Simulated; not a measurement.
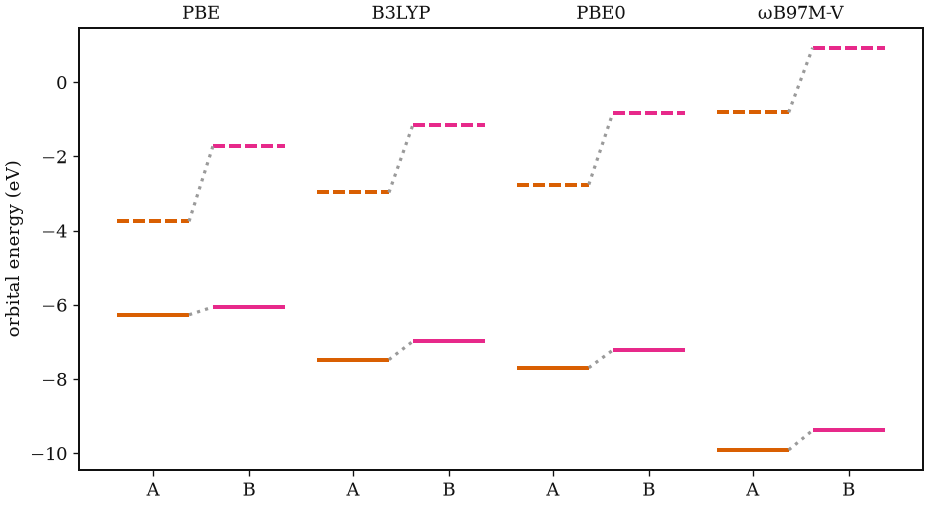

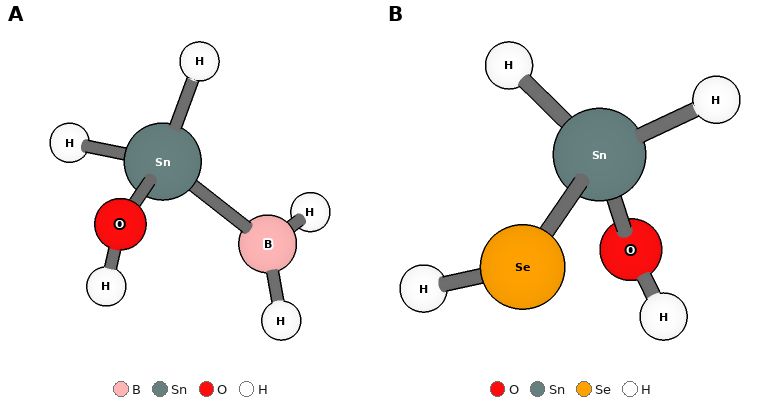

One change: A, BSnH₅O (SMILES [BH2][SnH2][OH]), becomes B, SnH₄SeO (SMILES [OH][SnH2][SeH]). BH₂ on Sn is replaced by SeH. HOMO (solid) and LUMO (dashed) computed in def2-TZVPP at PBE0-D4/def2-TZVP geometries, both minima by their frequencies, gas phase. Empty levels above zero depend strongly on the basis.

What does the change do to HOMO and LUMO?

PBE: the HOMO rises by 0.21 eV, the LUMO rises by 2.04 eV, and the separation goes from 2.52 to 4.34 eV. B3LYP: the HOMO rises by 0.50 eV, the LUMO rises by 1.83 eV, and the separation goes from 4.51 to 5.84 eV. PBE0: the HOMO rises by 0.48 eV, the LUMO rises by 1.92 eV, and the separation goes from 4.94 to 6.39 eV. ωB97M-V: the HOMO rises by 0.53 eV, the LUMO rises by 1.74 eV, and the separation goes from 9.10 to 10.31 eV.

Do the functionals agree on the effect?

They agree on the direction for both levels; the HOMO shift lies between 0.21 and 0.53 eV and the LUMO shift between 1.74 and 2.04 eV, while the separations themselves differ by up to 6.6 eV between functionals.

Caveats: core potentials past krypton; spin-orbit coupling is left out, and with Sn it can shift these values.
